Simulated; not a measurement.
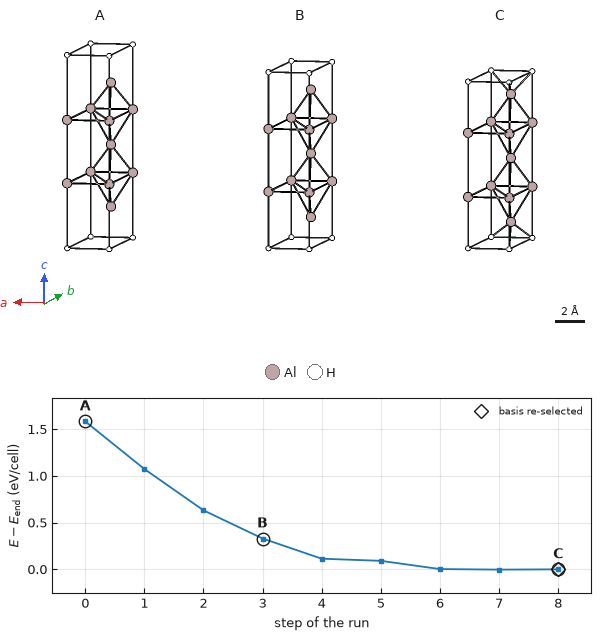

Frames of a relaxation of solid Al5H (a generated structure, set up in P-6m2) (coarse preliminary run), marked on the history of the run. Style: ball-and-stick. Shown: the cell of the calculation, from a free direction.

Method: DFT PBE, scalar-relativistic, plane waves, PAW. (plane-wave cutoff 420 eV; k-point mesh 6 × 6 × 2; occupations gaussian; smearing width 0.1 eV; no spin polarisation; cell and atoms relaxed; force threshold 0.04 eV/Å; at most 70 steps)

Describe the path.

Answer. The largest moves relative to the cell, 0.77 Å, are those of Al atoms. H stays in place. The drawn cell changes as follows: a = b 2.931 → 2.863 Å (−2.3 %), c 14.189 → 12.237 Å (−13.8 %); the volume changes by −17.7 %. Among the contacts that change: Al–Al 5.091 → 2.856 Å, Al–H 3.057 → 2.184 Å, Al–Al 2.931 → 2.863 Å, Al–Al 2.796 → 2.863 Å. New near contacts form, among them: Al–Al (5.09 → 2.86 Å). The space group stays P-6m2 (No. 187). After 7 accepted moves (8 points after the start) the energy has fallen by 1.584 eV per cell of the calculation. Largest force component: 0.88 eV/Å at the start, 0.037 eV/Å at the end. Pressure: −4.14 GPa at the start and −0.10 GPa at the end. At 1 point the geometry stayed and the basis and grid were re-selected for the new cell (energy shift of 3.1 meV per cell of the calculation at most each time). The run took 23 s on 1 thread of Arm Neoverse V1 (shared host), peak memory 0.34 GiB. Energy changes below include the shifts from bases selected anew. From step 0 to 3: Al atoms move most (0.53 Å), volume −14.9 %, energy −1.254 eV per cell of the calculation. From step 3 to 8: Al atoms move most (0.26 Å), volume −3.3 %, energy −0.330 eV per cell of the calculation.
